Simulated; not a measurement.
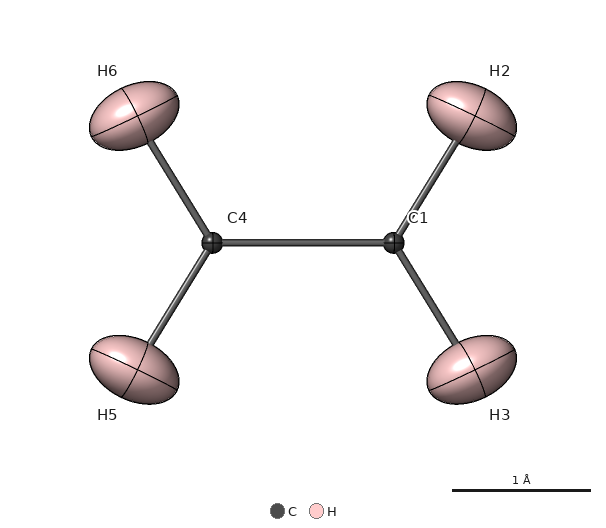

Displacement ellipsoids at the 50 % level, enlarged 2 times, from the internal vibrations of the free molecule (harmonic, no overall translation or rotation; no half-axis is drawn under 0.075 Å). Vibrations computed with RKS PBE0-D4/def2-TZVP. Temperature: 100 K.

**Which atom moves most?**

H2, H3, H5, H6, with U_eq = 0.0092 Å².

**Does H5 move more along its bond or across it?**

Across it: the root-mean-square amplitude is 0.072 Å along the bond and up to 0.111 Å across, since bending and torsion are softer than stretching.

Give the displacement parameters, one line for each set of equivalent atoms.

```tsv
atom	U_eq (Å²)	rms amplitudes (Å)
C1, C4	0.00037	0.017, 0.019, 0.022
H2, H3, H5, H6	0.0092	0.071, 0.101, 0.111
```

Run time: the PBE0-D4/def2-TZVP vibrational analysis behind this (6 atoms in its input) took 18 s of wall time on 2 threads of Arm Neoverse V1. The host was shared, so the time is rough. The program was a development build.
